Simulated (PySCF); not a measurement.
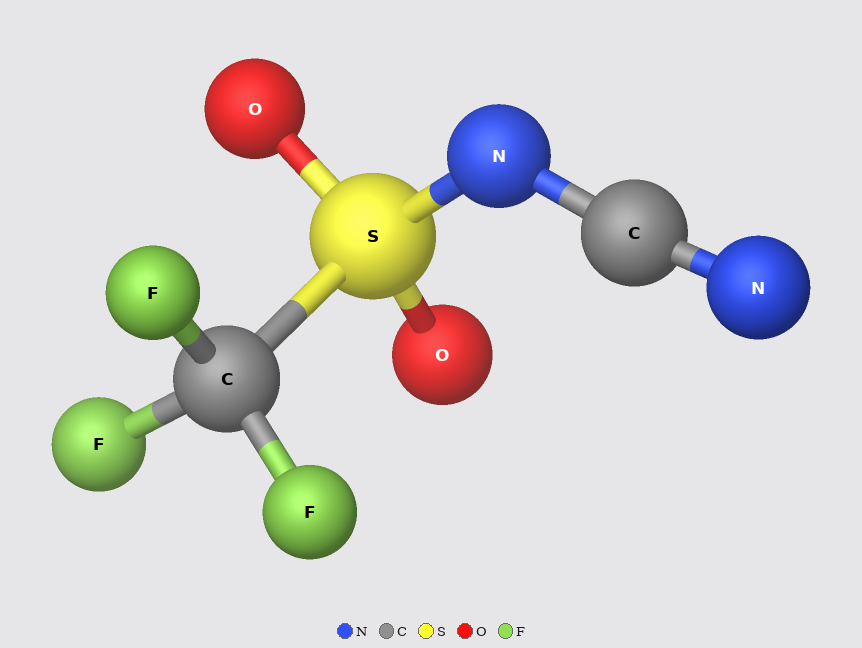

The species has charge −1 and is a spin singlet. The computed structure is the end point of a GFN2-xTB optimisation. No frequency run is at hand to confirm it as a minimum. Properties computed with B3LYP/def2-SVPD, gas phase (PySCF 2.14.0).

What does the calculation give?

The species is C₂F₃N₂O₂S⁻ (`N#C[N-]S(=O)(=O)C(F)(F)F`).
- HOMO energy (Kohn–Sham orbital): −3.24 eV
- mean static polarisability: 73.4 bohr³

The TDDFT B3LYP/def2-SVPD run behind this (10 atoms in its input) took 38 s of wall time on one thread of Intel Xeon 6975P-C, with a peak memory of 0.85 GiB. The host was shared, so the time is rough.
